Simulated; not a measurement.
# Where La sits on Pd(100)

La atoms on one face of a Pd(100) slab of four planes, one for every four atoms of the outermost plane. The atoms were relaxed with PBE. Deeper planes are drawn paler.

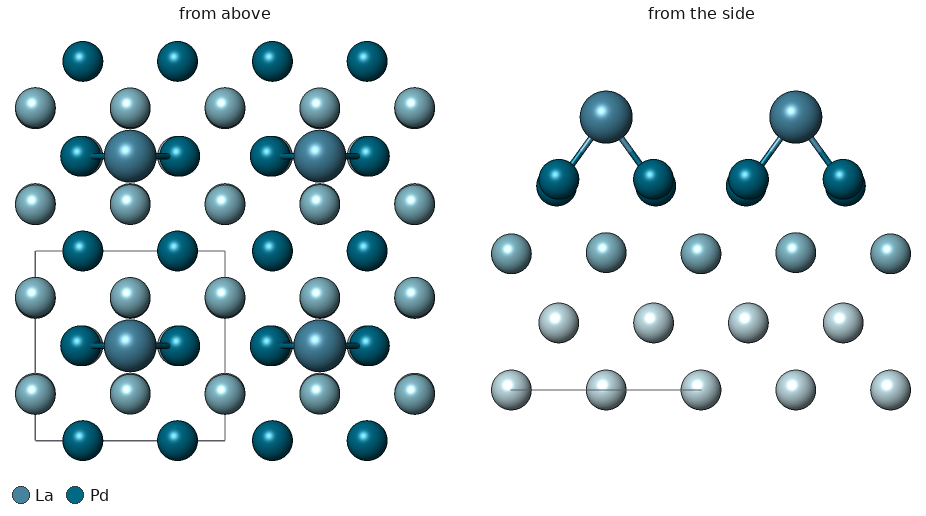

Each La sits on a bridge between two atoms, 1.90 Å above the outermost plane of Pd, with La–Pd distances of 2.46 Å. Whether another site would be lower in energy isn't told by this run.

Measured cost: 17 min on 4 threads of Arm Neoverse V1, shared host (relaxation of atoms and DOS, PBE, LaPd16, 17 atoms, k-mesh 6×6×1, cutoff 420 eV).
